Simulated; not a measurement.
## Run report: PF5, geometry relaxation

PF5, SMILES FP(F)(F)(F)F, computed with r2SCAN/def2-SVP, RKS.

The geometry comes from this level: PBE0-D4/def2-TZVP. Figures and captions count atoms from 1; the log counts them from 0 in places.

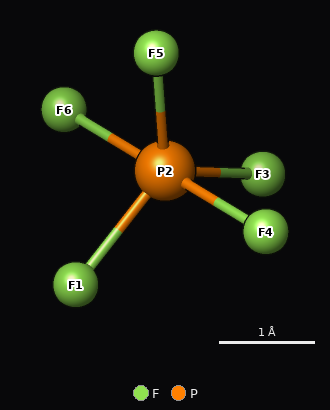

The starting structure (ball-and-stick view, seen at a tilt; atoms are numbered from 1 in the order of the input). Bond lengths as drawn: F–P 1.54 to 1.58 Å.

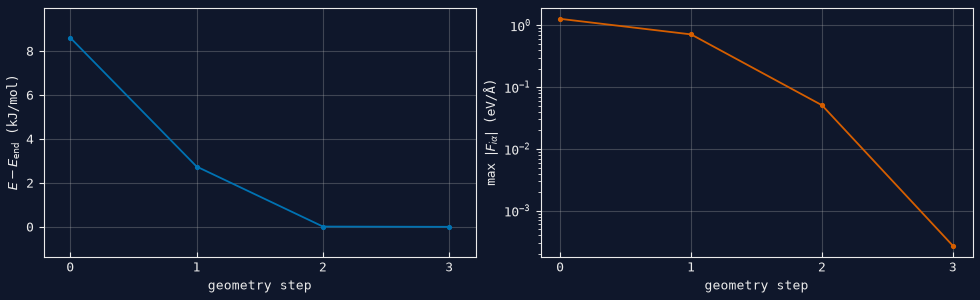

Progress of the relaxation, step by step (the first geometry is step 0 here and step 1 in the log).

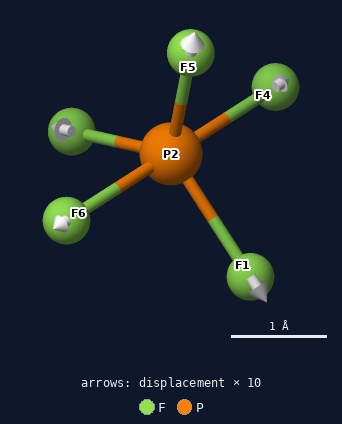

The starting structure with the displacements as white arrows, magnified 10 times (ball-and-stick view, seen at a tilt). The two geometries are laid on each other by the best rigid fit. The largest moves after the best rigid fit, 0.032 Å, are those of F1, F3 and F5. P stays in place. Among the contacts that change: F1–P2 1.542 → 1.574 Å, P2–F4 1.579 → 1.599 Å. The energy falls by 8.60 kJ/mol in 3 geometry steps. Largest force component: 1.3 eV/Å at the start, 0.00027 eV/Å at the end. (Atoms are counted from 1 in the order of the input.)

The input that produced these results follows, with the program's output.

## The input
```yaml
crystal:
  periodic: [false, false, false]
  atoms:
    - symbol: F
      position_ang: [-0.029730, -1.188600, 0.981750]
    - symbol: P
      position_ang: [0.000000, 0.000000, -0.000000]
    - symbol: F
      position_ang: [-1.313890, 0.531260, -0.607420]
    - symbol: F
      position_ang: [0.153700, -1.003060, -1.209740]
    - symbol: F
      position_ang: [1.343610, 0.657350, -0.374340]
    - symbol: F
      position_ang: [-0.153690, 1.003060, 1.209740]
basis:
  gaussian: {orbitals: def2-SVP}
hamiltonian: {xc: r2scan}
relax: {}
```

Run as:
```bash
dft run molecule.yaml --threads 1 --pin off --max-ram 3480MiB --events-out events.jsonl --progress --plain --runs-dir runs
```

## Log
```
The last accepted step is kept in runs//last_step.txt (removed where the run ends without a failure and the disk answers)
Functional definition: r2SCAN
  name "r2SCAN"
  parameter k0 = 0.174
  parameter k1 = 0.065
  parameter a1 = 4.9479
  exchange = r2scan_x(k0 = k0, k1 = k1, a1 = a1)
  correlation = r2scan_c
947 factors; their error is unknown
mean field evaluation 1: about -22851.2581 eV, gradient 6.0e1 eV
mean field evaluation 2: about -22844.2763 eV, gradient 9.1e1 eV
mean field evaluation 4: about -22856.5489 eV, gradient 1.5e0 eV
mean field evaluation 8: about -22856.5067 eV, gradient 9.1e-3 eV
mean field -22856.50667961 eV, -839.9611277791 hartree, gradient 1.4e-5 eV, S^2 0.000000; 0 other end points of the search recorded, 0 dependent functions left out
the calculation of the forces begins
reference -22856.50668270 eV, -839.9611278926 hartree; 30, 30 occupied and 58, 58 virtual orbitals, 947 factors
relax step   1: F+E_penalty+E_count = -22856.50667961 eV  Δ(F+E_penalty+E_count) = +0.000e0 eV  max|allowed force component| = 1.279e0 eV/Å  Δτ_max = 0.0000 Å  (26 SCF iters, accepted)
these checks for a lower state are left out or cut short: starts, cluster_reference, orbital_swaps, neighbouring_geometries, increment
947 factors; their error is unknown
mean field evaluation 16: about -22856.6061 eV, gradient 2.1e0 eV
mean field -22856.56743010 eV, -839.9633603185 hartree, gradient 6.6e-5 eV, S^2 0.000000; 0 other end points of the search recorded, 0 dependent functions left out
the calculation of the forces begins
reference -22856.56743317 eV, -839.9633604313 hartree; 30, 30 occupied and 58, 58 virtual orbitals, 947 factors
relax step   2: F+E_penalty+E_count = -22856.56743010 eV  Δ(F+E_penalty+E_count) = -6.075e-2 eV  max|allowed force component| = 7.163e-1 eV/Å  Δτ_max = 0.0133 Å  (26 SCF iters, accepted)
these checks for a lower state are left out or cut short: starts, cluster_reference, orbital_swaps, neighbouring_geometries, increment
947 factors; their error is unknown
mean field -22856.59573194 eV, -839.9644003918 hartree, gradient 6.8e-5 eV, S^2 0.000000; 0 other end points of the search recorded, 0 dependent functions left out
the calculation of the forces begins
reference -22856.59573499 eV, -839.9644005039 hartree; 30, 30 occupied and 58, 58 virtual orbitals, 947 factors
relax step   3: F+E_penalty+E_count = -22856.59573194 eV  Δ(F+E_penalty+E_count) = -2.830e-2 eV  max|allowed force component| = 5.109e-2 eV/Å  Δτ_max = 0.0175 Å  (26 SCF iters, accepted)
these checks for a lower state are left out or cut short: starts, cluster_reference, orbital_swaps, neighbouring_geometries, increment
947 factors; their error is unknown
mean field evaluation 32: about -22856.5959 eV, gradient 8.7e-5 eV
mean field -22856.59586432 eV, -839.9644052567 hartree, gradient 8.7e-5 eV, S^2 0.000000; 0 other end points of the search recorded, 0 dependent functions left out
the calculation of the forces begins
reference -22856.59586737 eV, -839.9644053687 hartree; 30, 30 occupied and 58, 58 virtual orbitals, 947 factors
relax step   4: F+E_penalty+E_count = -22856.59586432 eV  Δ(F+E_penalty+E_count) = -1.324e-4 eV  max|allowed force component| = 2.705e-4 eV/Å  Δτ_max = 0.0015 Å  (20 SCF iters, accepted)
947 factors; their error is unknown
mean field -22856.59586432 eV, -839.9644052567 hartree, gradient 8.7e-5 eV, S^2 0.000000; 1 other end points of the search recorded, 0 dependent functions left out
the calculation of the forces begins
reference -22856.59586737 eV, -839.9644053687 hartree; 30, 30 occupied and 58, 58 virtual orbitals, 947 factors
Total energy: -22856.59586737 eV, -839.9644053687 hartree
Atom 0 at    -0.030350    -1.213544     1.002353 Å, force     0.000015     0.000156    -0.000127 eV/Å
Atom 1 at     0.000001     0.000002    -0.000002 Å, force     0.000002     0.000236    -0.000195 eV/Å
Atom 2 at    -1.341468     0.542387    -0.620149 Å, force     0.000264    -0.000238     0.000231 eV/Å
Atom 3 at     0.155668    -1.015884    -1.225253 Å, force    -0.000029     0.000208     0.000131 eV/Å
Atom 4 at     1.371807     0.671118    -0.382174 Å, force    -0.000270    -0.000271     0.000190 eV/Å
Atom 5 at    -0.155659     1.015930     1.225215 Å, force     0.000017    -0.000091    -0.000229 eV/Å
Dipole moment:     0.000001    -0.000001     0.000001 e Å
```

## Trajectory as extended XYZ (Å, eV, eV/Å), 4 frames, from step=1 to step=4
```
6
Properties=species:S:1:pos:R:3:forces:R:3 step=1 energy=-22856.50668
F    -0.0297   -1.1886    0.9818   -0.0283  -1.1312   0.9343
P     0.0000    0.0000    0.0000    0.0002  -0.0007   0.0006
F    -1.3139    0.5313   -0.6074   -1.2511   0.5057  -0.5783
F     0.1537   -1.0031   -1.2097    0.0996  -0.6495  -0.7838
F     1.3436    0.6573   -0.3743    1.2791   0.6257  -0.3563
F    -0.1537    1.0031    1.2097   -0.0995   0.6499   0.7834
6
Properties=species:S:1:pos:R:3:forces:R:3 step=2 energy=-22856.56743
F    -0.0300   -1.1989    0.9902   -0.0159  -0.6343   0.5240
P     0.0000    0.0000    0.0000    0.0002   0.0006  -0.0004
F    -1.3252    0.5358   -0.6127   -0.7006   0.2831  -0.3238
F     0.1547   -1.0093   -1.2173    0.0512  -0.3341  -0.4034
F     1.3552    0.6630   -0.3776    0.7163   0.3503  -0.1994
F    -0.1546    1.0093    1.2173   -0.0512   0.3345   0.4031
6
Properties=species:S:1:pos:R:3:forces:R:3 step=3 energy=-22856.59573
F    -0.0303   -1.2124    1.0014   -0.0011  -0.0445   0.0367
P     0.0000    0.0000    0.0000    0.0000  -0.0004   0.0003
F    -1.3401    0.5419   -0.6196   -0.0500   0.0200  -0.0230
F     0.1557   -1.0159   -1.2253    0.0010  -0.0063  -0.0076
F     1.3705    0.6705   -0.3818    0.0511   0.0248  -0.0141
F    -0.1557    1.0159    1.2252   -0.0010   0.0063   0.0076
6
Properties=species:S:1:pos:R:3:forces:R:3 step=4 energy=-22856.59586
F    -0.0303   -1.2135    1.0024    0.0000   0.0002  -0.0001
P     0.0000    0.0000    0.0000    0.0000   0.0002  -0.0002
F    -1.3415    0.5424   -0.6201    0.0003  -0.0002   0.0002
F     0.1557   -1.0159   -1.2253    0.0000   0.0002   0.0001
F     1.3718    0.6711   -0.3822   -0.0003  -0.0003   0.0002
F    -0.1557    1.0159    1.2252    0.0000  -0.0001  -0.0002
```

## Summary

| quantity | value |
| --- | --- |
| outcome | converged |
| total energy | −839.964405 hartree |
| basis functions | 88 |
| largest force | 0.000 eV/Å |
| SCF solution under orbital rotations | stable |
| dipole moment | 0.00 D |
| hardware | 1 thread of Arm Neoverse V1, 112 GiB of memory available, shared host |
| wall time | 28 s |
| peak memory | 0.14 GiB |
